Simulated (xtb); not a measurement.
## Geometry relaxation, with input and output: C3InN3O3 (part 4 of 4)

The same run, continued: C3InN3O3 (In(NCO)3); GFN2-xTB (xtb 6.7.1 later snapshot).  The settings are looser than a standard set-up, so the numbers are not reference values.

Geometry of the input (Å):
```
In 0.0784  -0.0378  -0.0957
N  1.9267  0.6452  -0.0088
C  2.9573  0.0225  0.0234
O  4.1588  -0.2513  0.0186
N  -1.4770  1.3363  -0.0629
C  -1.5993  2.5044  0.0056
O  -1.9020  3.7272  -0.0686
N  -0.5005  -1.9797  -0.0034
C  -1.4299  -2.7163  0.0172
O  -2.2937  -3.5788  -0.1107
```

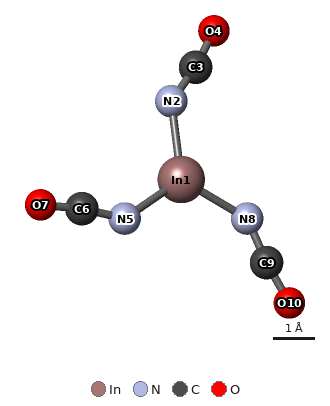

*The geometry at step 11 of the log (ball-and-stick view, seen at a tilt; atoms are numbered from 1 in the order of the input).*

### Trajectory as extended XYZ, continued
```
10
Properties=species:S:1:pos:R:3 step=9 energy=-779.65084
In   -0.0167   -0.0236   -0.0127
N     1.9009    0.5880    0.0208
C     2.9809    0.0603   -0.0147
O     4.0820   -0.2844    0.0196
N    -1.4946    1.3380   -0.0327
C    -1.5952    2.5332   -0.0537
O    -1.8544    3.6539   -0.0640
N    -0.4455   -1.9831   -0.0335
C    -1.4072   -2.6999   -0.0515
O    -2.2315   -3.5105   -0.0626
10
Properties=species:S:1:pos:R:3 step=10 energy=-779.65419
In   -0.0176   -0.0227    0.0039
N     1.9041    0.5893    0.0076
C     2.9820    0.0646    0.0179
O     4.0788   -0.2825   -0.0108
N    -1.4988    1.3346   -0.0280
C    -1.6084    2.5283   -0.0381
O    -1.8368    3.6556   -0.0873
N    -0.4480   -1.9855   -0.0165
C    -1.4060   -2.7059   -0.0469
O    -2.2303   -3.5040   -0.0871
10
Properties=species:S:1:pos:R:3 step=11 energy=-779.66003
In   -0.0183   -0.0231   -0.0068
N     1.9012    0.5840    0.0125
C     2.9828    0.0643    0.0073
O     4.0804   -0.2849    0.0020
N    -1.4955    1.3383   -0.0321
C    -1.6026    2.5326   -0.0486
O    -1.8484    3.6574   -0.0721
N    -0.4457   -1.9849   -0.0256
C    -1.4032   -2.7061   -0.0472
O    -2.2319   -3.5058   -0.0747
10
Properties=species:S:1:pos:R:3 step=12 energy=-779.66098
In   -0.0180   -0.0227   -0.0125
N     1.9008    0.5794    0.0125
C     2.9849    0.0651    0.0062
O     4.0823   -0.2871    0.0058
N    -1.4931    1.3406   -0.0355
C    -1.6044    2.5346   -0.0502
O    -1.8535    3.6594   -0.0664
N    -0.4462   -1.9839   -0.0272
C    -1.4026   -2.7067   -0.0475
O    -2.2316   -3.5069   -0.0703
```

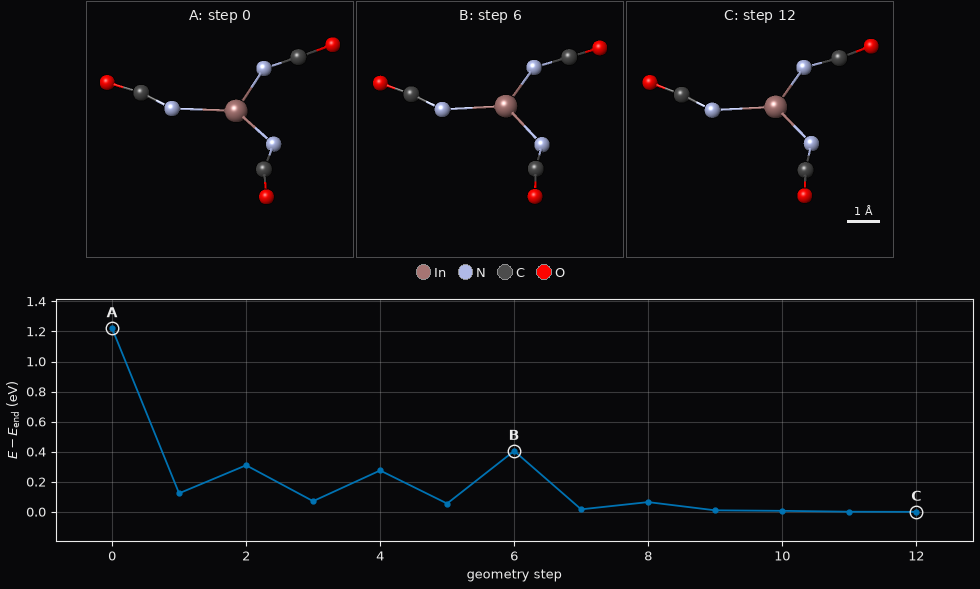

*Frames of the relaxation (ball-and-stick view, seen at a tilt) above the curves, on which the letters mark them (steps are counted from 0).*

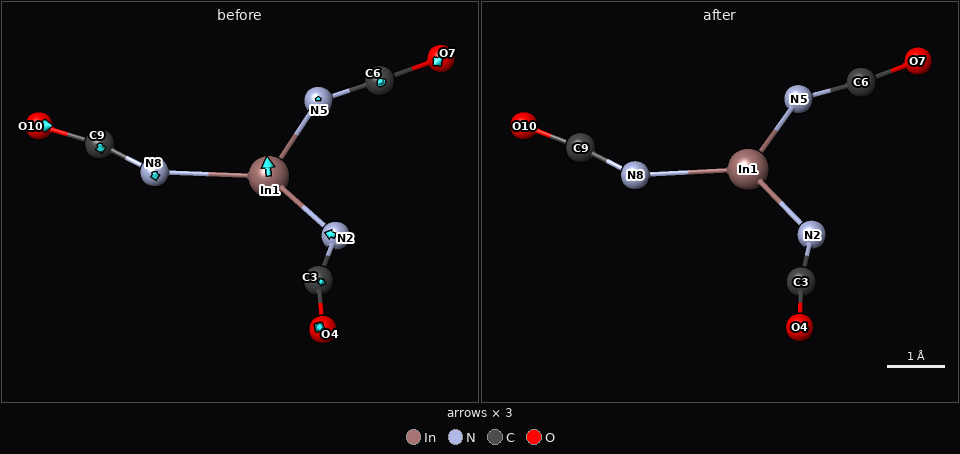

*Before (left) and after (right) the relaxation, at one scale (ball-and-stick view, seen at a tilt). The teal arrows give the displacements, magnified 3 times.*

After 12 geometry steps the energy has fallen by 1.221 eV. In1 moves most after the best rigid fit: 0.13 Å. Largest moves by element: In 0.13 Å, O 0.10 Å, N 0.07 Å, C 0.07 Å. Among the contacts that change: C6–O7 1.262 → 1.152 Å, C3–O4 1.232 → 1.152 Å, In1–N5 2.076 → 2.009 Å, In1–N2 1.972 → 2.011 Å. Among the angles that change: N2–C3–O4 161.6° → 172.4°, In1–N2–C3 128.6° → 137.2°, N2–In1–N8 126.7° → 119.7°. (Atoms are counted from 1 in the order of the input.)

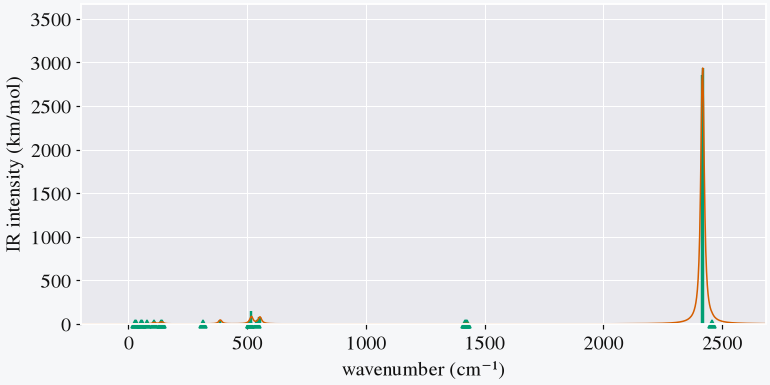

*Harmonic infrared spectrum, unscaled: sticks (degenerate modes added up, dark ones marked on the axis) with a Lorentzian envelope of 16 cm⁻¹ full width, scaled to the tallest stick.*

24 modes from 28 to 2459 cm⁻¹, none imaginary. The strongest line is at 2421 cm⁻¹ (2935 km/mol).

### Results in brief

| quantity | value |
| --- | --- |
| outcome | converged |
| electrons treated | 48 |
| total energy | −28.652012 hartree |
| dispersion energy | −0.007567 hartree |
| basis functions | 46 |
| HOMO | −12.78 eV |
| LUMO | −10.02 eV |
| zero-point energy | 0.037601 hartree |
| dipole moment | 0.04 D |
| wavenumbers, lowest and highest | 28 and 2459 cm⁻¹ |
| hardware | 1 thread of Arm Neoverse V1, 24 GiB of memory available, shared host |
| wall time | 0.52 s |
| peak memory | 0.073 GiB |

Settings noted for this run: method = gfn2-xtb; task = optfreq; opt_level = loose; x = {}; partner = base. These settings are looser than, or depart from, a standard set-up, so the numbers are not reference values for this system. Notes on the run: -1- hessian_numhess: Hessian on incompletely optimized geometry!.
